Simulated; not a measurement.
**Molecular dynamics, with input and output: GeHOF$_{3}$ (part 2 of 2)**

GeHOF$_{3}$; RHF/def2-SVP. One setting was made poor on purpose. It belongs to a series of runs on one base structure; here: dynamics from the start.

Geometry of the input (Å):
```
Ge -0.0152  -0.0198  0.0270
O  -0.0271  -0.0741  1.7333
H  -0.8477  -0.1862  2.1912
F  1.5755  0.0136  -0.5156
F  -0.8066  1.3419  -0.5801
F  -0.7868  -1.3569  -0.6570
```

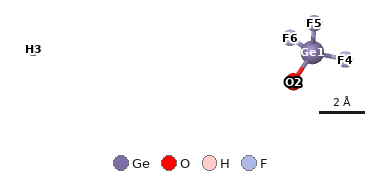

The geometry at step 25 of the log (ball-and-stick view, seen on its broad side; atoms are numbered from 1 in the order of the input).

### Trajectory as extended XYZ, continued
```
6
Properties=species:S:1:pos:R:3:forces:R:3 step=9 time_fs=27.0 energy=-66620.78439 temperature=4556.9
Ge   -0.0709   -0.0475    0.0536    3.1890   1.3208  -1.6848
O     0.2148   -0.0404    1.6823   -0.8220  -0.3404   2.0061
H    -4.3051   -1.8603    4.0269    0.2316   0.0908  -0.1263
F     1.5169    0.1959   -0.6122   -0.3867  -1.0903   0.0827
F    -0.5712    1.3828   -0.6773   -1.6672   0.3305  -0.0509
F    -0.7712   -1.4137   -0.6190   -0.5446  -0.3114  -0.2267
6
Properties=species:S:1:pos:R:3:forces:R:3 step=11 time_fs=33.0 energy=-66620.53999 temperature=3527.0
Ge   -0.0662   -0.0400    0.0468    3.6778   0.8352  -0.3120
O     0.2552   -0.0372    1.6994   -0.9196  -0.2605   0.7213
H    -5.2755   -2.2800    4.5068    0.1433   0.0565  -0.0756
F     1.5195    0.1946   -0.6359   -0.4917  -1.0824   0.1541
F    -0.5721    1.3708   -0.6816   -1.8370   0.8299  -0.2421
F    -0.7731   -1.4092   -0.6048   -0.5727  -0.3787  -0.2457
6
Properties=species:S:1:pos:R:3:forces:R:3 step=12 time_fs=36.0 energy=-66620.51672 temperature=3237.5
Ge   -0.0576   -0.0349    0.0426    3.3825   0.5716   0.3256
O     0.2673   -0.0378    1.7152   -0.9942  -0.2114  -0.0557
H    -5.7162   -2.4713    4.7240    0.1223   0.0485  -0.0641
F     1.5174    0.1866   -0.6461   -0.3538  -0.9997   0.0985
F    -0.5848    1.3704   -0.6852   -1.7233   0.7458  -0.1719
F    -0.7780   -1.4098   -0.5999   -0.4334  -0.1549  -0.1324
6
Properties=species:S:1:pos:R:3:forces:R:3 step=13 time_fs=39.0 energy=-66620.52310 temperature=3025.0
Ge   -0.0454   -0.0293    0.0389    2.7076   0.3820   0.7267
O     0.2736   -0.0396    1.7302   -1.0226  -0.1545  -0.6715
H    -6.1312   -2.6519    4.9283    0.1072   0.0428  -0.0561
F     1.5138    0.1744   -0.6555   -0.0901  -0.8748  -0.0227
F    -0.6047    1.3733   -0.6894   -1.4741   0.4384   0.0050
F    -0.7846   -1.4110   -0.5956   -0.2280   0.1660   0.0187
6
Properties=species:S:1:pos:R:3:forces:R:3 step=15 time_fs=45.0 energy=-66620.54917 temperature=2686.4
Ge   -0.0138   -0.0173    0.0346    0.6428   0.2533   0.8752
O     0.2696   -0.0450    1.7460   -0.8976  -0.0288  -1.1978
H    -6.8932   -2.9843    5.3025    0.0867   0.0350  -0.0459
F     1.5073    0.1403   -0.6745    0.6647  -0.5633  -0.3984
F    -0.6607    1.3827   -0.6963   -0.7069  -0.4703   0.4867
F    -0.7993   -1.4097   -0.5867    0.2102   0.7741   0.2802
6
Properties=species:S:1:pos:R:3:forces:R:3 step=16 time_fs=48.0 energy=-66620.55497 temperature=2534.2
Ge    0.0030   -0.0112    0.0342   -0.3779   0.2696   0.6809
O     0.2603   -0.0480    1.7444   -0.7572   0.0328  -1.0988
H    -7.2445   -3.1380    5.4746    0.0794   0.0323  -0.0424
F     1.5078    0.1200   -0.6858    0.9760  -0.4163  -0.5666
F    -0.6930    1.3850   -0.6969   -0.2908  -0.8605   0.6859
F    -0.8053   -1.4044   -0.5808    0.3706   0.9421   0.3410
6
Properties=species:S:1:pos:R:3:forces:R:3 step=17 time_fs=51.0 energy=-66620.56138 temperature=2401.7
Ge    0.0189   -0.0049    0.0345   -1.1255   0.3115   0.3070
O     0.2473   -0.0507    1.7369   -0.5834   0.0880  -0.7799
H    -7.5785   -3.2843    5.6379    0.0734   0.0300  -0.0396
F     1.5127    0.0983   -0.6993    1.0909  -0.2929  -0.6416
F    -0.7256    1.3834   -0.6943    0.0837  -1.1165   0.8118
F    -0.8094   -1.3951   -0.5736    0.4610   0.9799   0.3422
6
Properties=species:S:1:pos:R:3:forces:R:3 step=19 time_fs=57.0 energy=-66620.57862 temperature=2190.5
Ge    0.0449    0.0082    0.0356   -1.4203   0.3994  -0.8260
O     0.2139   -0.0543    1.7127   -0.2128   0.1630   0.2873
H    -8.2012   -3.5575    5.9415    0.0639   0.0263  -0.0351
F     1.5361    0.0534   -0.7335    0.5831  -0.1003  -0.4046
F    -0.7857    1.3649   -0.6783    0.5833  -1.1373   0.8018
F    -0.8112   -1.3645   -0.5554    0.4028   0.6489   0.1766
6
Properties=species:S:1:pos:R:3:forces:R:3 step=20 time_fs=60.0 energy=-66620.57381 temperature=2079.8
Ge    0.0549    0.0153    0.0351   -1.0493   0.3828  -1.3078
O     0.1957   -0.0548    1.7019   -0.0487   0.1886   0.7949
H    -8.4928   -3.6857    6.0831    0.0601   0.0248  -0.0332
F     1.5522    0.0309   -0.7531    0.0996  -0.0082  -0.1454
F    -0.8112    1.3482   -0.6651    0.6705  -0.8960   0.6666
F    -0.8092   -1.3449   -0.5452    0.2678   0.3080   0.0250
6
Properties=species:S:1:pos:R:3:forces:R:3 step=21 time_fs=63.0 energy=-66620.55053 temperature=1946.6
Ge    0.0635    0.0226    0.0330   -0.4996   0.2748  -1.4787
O     0.1776   -0.0543    1.6955    0.0934   0.2176   1.0735
H    -8.7727   -3.8089    6.2188    0.0566   0.0235  -0.0313
F     1.5683    0.0088   -0.7729   -0.3798   0.0910   0.1334
F    -0.8330    1.3278   -0.6492    0.6399  -0.5035   0.4557
F    -0.8060   -1.3244   -0.5351    0.0895  -0.1034  -0.1525
6
Properties=species:S:1:pos:R:3:forces:R:3 step=23 time_fs=69.0 energy=-66620.44707 temperature=1607.1
Ge    0.0790    0.0375    0.0239    0.6091  -0.2856  -0.6648
O     0.1447   -0.0496    1.7002    0.3119   0.2928   0.6931
H    -9.3014   -4.0419    6.4740    0.0507   0.0212  -0.0279
F     1.5926   -0.0323   -0.8084   -1.0138   0.2974   0.5560
F    -0.8674    1.2837   -0.6133    0.2870   0.5601  -0.0966
F    -0.7994   -1.2878   -0.5184   -0.2449  -0.8859  -0.4597
6
Properties=species:S:1:pos:R:3:forces:R:3 step=24 time_fs=72.0 energy=-66620.37632 temperature=1418.5
Ge    0.0873    0.0444    0.0180    0.8892  -0.6926   0.0564
O     0.1309   -0.0450    1.7089    0.4019   0.3296   0.1990
H    -9.5519   -4.1525    6.5944    0.0481   0.0202  -0.0263
F     1.5982   -0.0505   -0.8223   -1.1001   0.3887   0.6459
F    -0.8817    1.2648   -0.5959    0.0697   1.0582  -0.3489
F    -0.7976   -1.2752   -0.5131   -0.3087  -1.1040  -0.5261
6
Properties=species:S:1:pos:R:3:forces:R:3 step=25 time_fs=75.0 energy=-66620.30908 temperature=1246.1
Ge    0.0965    0.0504    0.0123    0.8098  -1.0777   0.7109
O     0.1195   -0.0388    1.7186    0.4860   0.3550  -0.3004
H    -9.7939   -4.2594    6.7106    0.0458   0.0193  -0.0249
F     1.5986   -0.0666   -0.8331   -1.0214   0.4607   0.6413
F    -0.8955    1.2511   -0.5804   -0.0571   1.3783  -0.5125
F    -0.7971   -1.2678   -0.5102   -0.2631  -1.1355  -0.5143
6
Properties=species:S:1:pos:R:3:forces:R:3 step=27 time_fs=81.0 energy=-66620.22272 temperature=1011.3
Ge    0.1169    0.0580    0.0041   -0.5326  -1.4245   1.3802
O     0.1055   -0.0209    1.7305    0.6296   0.3521  -0.9110
H   -10.2555   -4.4635    6.9313    0.0419   0.0178  -0.0227
F     1.5867   -0.0916   -0.8458   -0.4243   0.5241   0.3630
F    -0.9229    1.2431   -0.5572    0.1971   1.2512  -0.4933
F    -0.7992   -1.2681   -0.5113    0.0882  -0.7206  -0.3161
6
Properties=species:S:1:pos:R:3:forces:R:3 step=28 time_fs=84.0 energy=-66620.19712 temperature=934.9
Ge    0.1264    0.0593    0.0025   -1.5477  -1.3451   1.3770
O     0.1035   -0.0093    1.7296    0.6793   0.3234  -0.9325
H   -10.4759   -4.5611    7.0364    0.0402   0.0172  -0.0218
F     1.5772   -0.1004   -0.8492    0.0049   0.5167   0.1323
F    -0.9355    1.2482   -0.5493    0.5223   0.8986  -0.3678
F    -0.8001   -1.2738   -0.5142    0.3009  -0.4107  -0.1872
6
Properties=species:S:1:pos:R:3:forces:R:3 step=29 time_fs=87.0 energy=-66620.17538 temperature=870.5
Ge    0.1339    0.0589    0.0025   -2.4873  -1.1616   1.1731
O     0.1053    0.0040    1.7237    0.7076   0.2817  -0.7513
H   -10.6900   -4.6560    7.1382    0.0387   0.0166  -0.0210
F     1.5678   -0.1066   -0.8519    0.4062   0.4958  -0.0956
F    -0.9455    1.2572   -0.5432    0.8607   0.4968  -0.2321
F    -0.7996   -1.2812   -0.5180    0.4741  -0.1293  -0.0731
6
Properties=species:S:1:pos:R:3:forces:R:3 step=31 time_fs=93.0 energy=-66620.16082 temperature=805.4
Ge    0.1391    0.0543    0.0062   -3.3309  -0.7346   0.2041
O     0.1201    0.0343    1.7019    0.6959   0.1896   0.1076
H   -11.1009   -4.8381    7.3330    0.0360   0.0156  -0.0197
F     1.5562   -0.1123   -0.8593    0.7193   0.4710  -0.2933
F    -0.9523    1.2801   -0.5339    1.2822  -0.1278  -0.0555
F    -0.7917   -1.2967   -0.5259    0.5975   0.1863   0.0568
6
Properties=species:S:1:pos:R:3:forces:R:3 step=32 time_fs=96.0 energy=-66620.17890 temperature=823.0
Ge    0.1358    0.0506    0.0087   -3.0809  -0.5658  -0.4261
O     0.1331    0.0508    1.6907    0.6631   0.1556   0.6161
H   -11.2983   -4.9257    7.4262    0.0348   0.0151  -0.0190
F     1.5552   -0.1119   -0.8649    0.5473   0.4801  -0.2014
F    -0.9473    1.2911   -0.5299    1.3025  -0.2784  -0.0330
F    -0.7838   -1.3032   -0.5296    0.5333   0.1933   0.0634
6
Properties=species:S:1:pos:R:3:forces:R:3 step=33 time_fs=99.0 energy=-66620.21292 temperature=871.0
Ge    0.1290    0.0463    0.0106   -2.4622  -0.4325  -0.9293
O     0.1495    0.0680    1.6830    0.6175   0.1316   0.9803
H   -11.4906   -5.0110    7.5168    0.0336   0.0146  -0.0183
F     1.5567   -0.1093   -0.8713    0.2218   0.4943  -0.0158
F    -0.9364    1.3007   -0.5260    1.1962  -0.3133  -0.0514
F    -0.7735   -1.3088   -0.5329    0.3932   0.1053   0.0344
6
Properties=species:S:1:pos:R:3:forces:R:3 step=35 time_fs=105.0 energy=-66620.29743 temperature=996.1
Ge    0.1077    0.0363    0.0110   -0.6468  -0.1872  -0.9075
O     0.1915    0.1039    1.6840    0.4643   0.0503   0.8032
H   -11.8613   -5.1756    7.6909    0.0311   0.0136  -0.0167
F     1.5611   -0.0974   -0.8831   -0.4962   0.4847   0.4002
F    -0.8996    1.3157   -0.5194    0.6869  -0.0840  -0.1948
F    -0.7489   -1.3193   -0.5392   -0.0393  -0.2774  -0.0843
6
Properties=species:S:1:pos:R:3:forces:R:3 step=36 time_fs=108.0 energy=-66620.32351 temperature=1027.3
Ge    0.0954    0.0310    0.0094    0.2883  -0.0634  -0.3934
O     0.2162    0.1222    1.6916    0.3368  -0.0347   0.3128
H   -12.0401   -5.2549    7.7745    0.0300   0.0131  -0.0159
F     1.5606   -0.0882   -0.8866   -0.7387   0.4467   0.5363
F    -0.8761    1.3221   -0.5172    0.3499   0.1300  -0.3016
F    -0.7365   -1.3258   -0.5427   -0.2663  -0.4917  -0.1382
6
Properties=species:S:1:pos:R:3:forces:R:3 step=37 time_fs=111.0 energy=-66620.32854 temperature=1019.6
Ge    0.0837    0.0257    0.0074    1.0686   0.0341   0.2355
O     0.2425    0.1401    1.7009    0.1778  -0.1436  -0.2487
H   -12.2147   -5.3324    7.8561    0.0289   0.0127  -0.0151
F     1.5567   -0.0771   -0.8877   -0.8513   0.3867   0.5920
F    -0.8512    1.3291   -0.5165    0.0195   0.3475  -0.4043
F    -0.7254   -1.3345   -0.5468   -0.4435  -0.6374  -0.1594
6
Properties=species:S:1:pos:R:3:forces:R:3 step=39 time_fs=117.0 energy=-66620.30502 temperature=942.1
Ge    0.0648    0.0154    0.0050    1.7354   0.1244   1.1362
O     0.2964    0.1725    1.7127   -0.1605  -0.3670  -1.0341
H   -12.5520   -5.4823    8.0132    0.0269   0.0119  -0.0139
F     1.5377   -0.0502   -0.8819   -0.6455   0.2178   0.4390
F    -0.8031    1.3484   -0.5208   -0.4272   0.5223  -0.4887
F    -0.7100   -1.3604   -0.5570   -0.5292  -0.5093  -0.0386
6
Properties=species:S:1:pos:R:3:forces:R:3 step=40 time_fs=120.0 energy=-66620.29331 temperature=903.2
Ge    0.0585    0.0105    0.0055    1.5508   0.1636   1.2349
O     0.3221    0.1858    1.7109   -0.2988  -0.4528  -1.1212
H   -12.7150   -5.5547    8.0890    0.0261   0.0115  -0.0134
F     1.5235   -0.0352   -0.8758   -0.3412   0.1203   0.2383
F    -0.7818    1.3614   -0.5262   -0.4958   0.3891  -0.4372
F    -0.7060   -1.3771   -0.5625   -0.4411  -0.2318   0.0986
```

### Key numbers

| quantity | value |
| --- | --- |
| outcome | finished |
| mean temperature over the second half | 1150 K |
| trajectory | 40 steps, 120 fs |
| ensemble | nvt_nose_hoover |
| temperature in the input | 1000.0 K |
| time step | 3.0 fs |
| potential energy (last step) | −66620.2933 eV |
| mean-field energy (last step) | −66620.2933 eV |
| largest force (length of the vector) (last step) | 1.989 eV/Å |
| wall time | 40 s (CPU time 75 s) |
| peak memory | 0.21 GiB |

### Remarks

A deliberately poor setting: time step. So short a trajectory is not equilibrated.

Hardware used: 2 threads of Intel Xeon 6975P-C (Granite Rapids). The host was shared, and the program was a development build.
